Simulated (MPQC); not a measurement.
# One shape, several levels: PH2F (phosphinous fluoride(8ci,9ci))

Wanted: a comparison of 6 runs (HF/STO-3G, HF/3-21G, HF/6-31G, HF/cc-pVTZ, B3LYP/6-31G*, B3LYP/6-31+G*) of PH2F (phosphinous fluoride(8ci,9ci)). 

The results are computed with MPQC 2.3.1.

### 1 Starting point

The species is PH2F (4 atoms), meant as a singlet with charge 0. As SMILES, `FP`. The coordinates come from a GFN2-xTB relaxation.

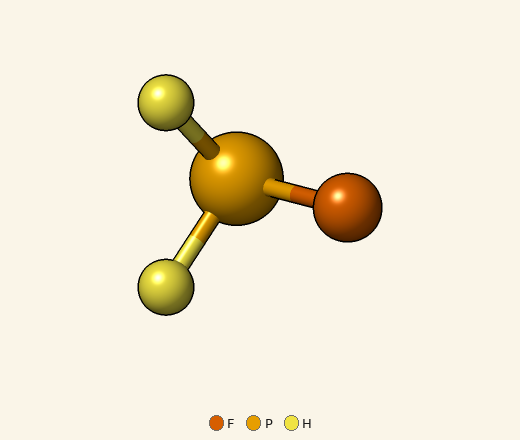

Viewed from a chosen angle; fluorine orange, phosphorus amber, hydrogen yellow.

### 2 Energy and gradient at HF/STO-3G (run 1)

File run.in:

```
molecule<Molecule>: (
  symmetry = c1
  unit = bohr
  { atoms geometry } = {
    F  [ 2.19310276     1.26394332    -0.42076642 ]
    P  [ -0.13611697    -0.69746012    -0.90644493 ]
    H  [ -1.99160126     1.08519412    -0.24483292 ]
    H  [ -0.06538452    -1.65167732     1.57206316 ]
  }
)
basis<GaussianBasisSet>: (
  name = "STO-3G"
  molecule = $:molecule
  basisdir = "."
  puream = yes
)
mpqc: (
  checkpoint = no
  savestate = no
  restart = no
  do_energy = yes
  do_gradient = yes
  optimize = no
  mole<CLHF>: (
    molecule = $:molecule
    basis = $:basis
    total_charge = 0
    memory = 1000000000
    print_evals = yes
    print_npa = yes
    maxiter = 120
    value_accuracy = 1e-08
    guess_wavefunction<CLHF>: (
      molecule = $:molecule
      total_charge = 0
      memory = 1000000000
      value_accuracy = 1e-3
      basis<GaussianBasisSet>: (
        name = "STO-2G"
        molecule = $:molecule
      )
    )
  )
)
```

The basis set STO-3G is read from a file made from the Basis Set Exchange's data (not shown).

Command:

```console
$ mpqc run.in > run.out
```

What it wrote:

```text
MPQC: Massively Parallel Quantum Chemistry
[...]
      CLSCF::init: total charge = 0
[...]
      nbasis = 16
[...]
      iter     1 energy = -423.1769834388 delta = 5.99932e-01
[...]
  LUMO is    14   A =   0.417709
  total scf energy = -436.0854308170
[...]
Value of the MolecularEnergy: -436.0854308170
  Gradient of the MolecularEnergy:
      1   -0.0135707866
      2   -0.0065125354
      3    0.0045939828
      4    0.0122587337
      5   -0.0057320040
      6   -0.0216608815
      7   -0.0017918684
      8    0.0095891830
      9    0.0062251799
     10    0.0031039213
     11    0.0026553563
     12    0.0108417188
[...]
      symmetry = c1
[...]
```

Run time: 0.14 s. Hardware: 1 thread of Arm Neoverse V1, shared host.

### 3 Energy and gradient at HF/3-21G (run 2)

File mol.in:

```
% emacs should use -*- KeyVal -*- mode
molecule<Molecule>: (
   symmetry = c1
   unit = angstrom
   { atoms geometry } = {
      F  [ 1.160540 0.668850 -0.222660 ]
      P  [ -0.072030 -0.369080 -0.479670 ]
      H  [ -1.053910 0.574260 -0.129560 ]
      H  [ -0.034600 -0.874030 0.831900 ]
   }
)
basis<GaussianBasisSet>: (
   name = "3-21G"
   molecule = $:molecule
   basisdir = "."
   puream = yes
)
mpqc: (
   checkpoint = no
   savestate = no
   restart = no
   do_energy = yes
   do_gradient = yes
   optimize = no
   mole<CLHF>: (
      molecule = $:molecule
      basis = $:basis
      total_charge = 0
      memory = 1000000000
      print_evals = yes
      print_npa = yes
      maxiter = 120
      value_accuracy = 1e-08
      guess_wavefunction<CLHF>: (
         molecule = $:molecule
         total_charge = 0
         memory = 1000000000
         value_accuracy = 1e-3
         basis<GaussianBasisSet>: (
            name = "STO-3G"
            molecule = $:molecule
         )
      )
   )
)
```

The basis set 3-21G is read from a file made from the Basis Set Exchange's data (not shown).

Command:

```console
$ mpqc mol.in > mol.out
```

What it wrote:

```text
MPQC: Massively Parallel Quantum Chemistry
[...]
      CLSCF::init: total charge = 0
[...]
      nbasis = 16
[...]
      iter     1 energy = -435.4517635642 delta = 6.03688e-01
[...]
  LUMO is    14   A =   0.131659
  total scf energy = -439.0337573973
[...]
Value of the MolecularEnergy: -439.0337573973
  Gradient of the MolecularEnergy:
      1   -0.0232647056
      2   -0.0111659789
      3    0.0078557767
      4    0.0048734356
      5   -0.0023063869
      6   -0.0086620220
      7    0.0137732519
      8    0.0002232561
      9    0.0047220483
     10    0.0046180181
     11    0.0132491097
     12   -0.0039158031
[...]
      symmetry = c1
[...]
```

It took 0.24 s on 1 thread of Arm Neoverse V1, shared host.

Run 3 isn't shown in full; the table further down has it.

### 4 Energy and gradient at HF/cc-pVTZ (run 4)

File run.in:

```
% FH2P
molecule<Molecule>: (
   symmetry = c1
   unit = bohr
   { atoms geometry } = {
      F  [ 2.19310276 1.26394332 -0.42076642 ]
      P  [ -0.13611697 -0.69746012 -0.90644493 ]
      H  [ -1.99160126 1.08519412 -0.24483292 ]
      H  [ -0.06538452 -1.65167732 1.57206316 ]
   }
)
basis<GaussianBasisSet>: (
   name = "cc-pVTZ"
   molecule = $:molecule
   basisdir = "."
   puream = yes
)
mpqc: (
   checkpoint = no
   savestate = no
   restart = no
   do_energy = yes
   do_gradient = yes
   optimize = no
   mole<CLHF>: (
      molecule = $:molecule
      basis = $:basis
      total_charge = 0
      memory = 1000000000
      print_evals = yes
      print_npa = yes
      maxiter = 120
      value_accuracy = 1e-08
      guess_wavefunction<ExtendedHuckelWfn>: (
         molecule = $:molecule
         total_charge = 0
         multiplicity = 1
         basis<GaussianBasisSet>: (
            name = "STO-3G"
            molecule = $:molecule
         )
      )
   )
)
```

The basis set cc-pVTZ is read from a file made from the Basis Set Exchange's data (not shown).

Command:

```console
$ mpqc run.in > run.out
```

What it wrote:

```text
MPQC: Massively Parallel Quantum Chemistry
[...]
  CLSCF::init: total charge = 0
[...]
  nbasis = 92
[...]
  iter     1 energy = -438.4459785494 delta = 1.32312e-01
[...]
  LUMO is    14   A =   0.105474
  total scf energy = -441.4014639314
[...]
Value of the MolecularEnergy: -441.4014639314
  Gradient of the MolecularEnergy:
      1    0.0125861856
      2    0.0161507014
      3    0.0110033775
      4   -0.0220017039
      5   -0.0262905373
      6   -0.0163068805
      7    0.0065617170
      8    0.0024270463
      9    0.0044008905
     10    0.0028538012
     11    0.0077127896
     12    0.0009026125
[...]
      symmetry = c1
[...]
```

Wall time 27 s (1 thread of Arm Neoverse V1, shared host); peak memory 0.5 GiB.

Run 5 isn't shown in full; the table further down has it.

### 5 Energy and forces at B3LYP/6-31+G(d) (spherical functions) (run 6)

File mol.in:

```
molecule<Molecule>: (
    symmetry = c1
    unit = angstrom
    { atoms geometry } = {
        F  [ 1.160540       0.668850      -0.222660 ]
        P  [ -0.072030      -0.369080      -0.479670 ]
        H  [ -1.053910       0.574260      -0.129560 ]
        H  [ -0.034600      -0.874030       0.831900 ]
    }
)
basis<GaussianBasisSet>: (
    name = "6-31+G*"
    molecule = $:molecule
    basisdir = "."
    puream = yes
)
mpqc: (
    checkpoint = no
    savestate = no
    restart = no
    do_energy = yes
    do_gradient = yes
    optimize = no
    mole<CLKS>: (
        molecule = $:molecule
        basis = $:basis
        total_charge = 0
        memory = 1000000000
        print_evals = yes
        print_npa = yes
        maxiter = 120
        value_accuracy = 1e-08
        functional<StdDenFunctional>: ( name = "B3LYP" )
        integrator<RadialAngularIntegrator>: ( grid = xfine )
        guess_wavefunction<CLHF>: (
            molecule = $:molecule
            total_charge = 0
            memory = 1000000000
            value_accuracy = 1e-3
            basis<GaussianBasisSet>: (
                name = "3-21G"
                molecule = $:molecule
            )
        )
    )
)
```

The basis set 6-31+G* is read from a file made from the Basis Set Exchange's data (not shown).

Command:

```console
$ mpqc mol.in > mol.out
```

What it wrote:

```text
MPQC: Massively Parallel Quantum Chemistry
[...]
      CLSCF::init: total charge = 0
[...]
      nbasis = 26
[...]
      iter     1 energy = -436.9851418196 delta = 3.06067e-01
[...]
  Integrated electron density error = 0.001684235245
  iter     1 energy = -442.2679006934 delta = 1.93564e-01
  Integrated electron density error = 0.000077842060
  iter     2 energy = -442.3826781425 delta = 3.34616e-02
[...]
  Integrated electron density error = 0.000000897547
  iter    10 energy = -442.3995150564 delta = 9.10093e-07
  Integrated electron density error = 0.000000897569
  iter    11 energy = -442.3995150564 delta = 2.06087e-07
  Integrated electron density error = 0.000000897569
  iter    12 energy = -442.3995150564 delta = 1.92823e-08
[...]
  LUMO is    14   A =  -0.049857
  total scf energy = -442.3995150564
[...]
  Integrated electron density error = 0.000000890973
  Total Gradient:
[...]
Value of the MolecularEnergy: -442.3995150564
  Gradient of the MolecularEnergy:
      1   -0.0144108549
      2   -0.0074133650
      3    0.0041139256
      4   -0.0005234244
      5    0.0020625668
      6    0.0036475081
      7    0.0115322920
      8   -0.0031081025
      9   -0.0000463264
     10    0.0034019873
     11    0.0084589006
     12   -0.0077151073
[...]
        symmetry = c1
[...]
```

Wall time 13 s (1 thread of Arm Neoverse V1, shared host).

### 6 Overview of the runs

```tsv
run	level	starting guess	integration grid	energy (Eh)	HOMO energy (eV)	LUMO energy (eV)	HOMO–LUMO gap (eV)	wall time
1	HF/STO-3G	STO-2G	–	-436.085431	-8.18	11.37	19.55	0.14 s
2	HF/3-21G	STO-3G	–	-439.033757	-11.03	3.58	14.61	0.24 s
3	HF/6-31G	STO-2G	–	-441.231752	-11.21	2.91	14.13	0.49 s
4	HF/cc-pVTZ	huckel STO-3G	–	-441.401464	-11.01	2.87	13.88	27 s
5	B3LYP/6-31G* (spherical functions)	3-21G	xfine	-442.381947	-7.53	-0.72	6.80	8.4 s
6	B3LYP/6-31+G* (spherical functions)	3-21G	xfine	-442.399515	-7.87	-1.36	6.51	13 s
```

### 7 Summary of results

```
                       quantity          value
            run 6: total energy  -442.39952 Eh
             run 6: HOMO energy       -7.87 eV
             run 6: LUMO energy       -1.36 eV
           run 6: HOMO–LUMO gap        6.51 eV
run 6: largest force on an atom     0.860 eV/Å
```

**Reading.** The HOMO–LUMO gap runs from 6.51 eV (B3LYP/6-31+G*) to 19.55 eV (HF/STO-3G). The two ends differ in method and basis. In run 1 the basis is minimal, so dipoles, gaps and forces are rough. All runs together took 49 s, the longest 27 s.
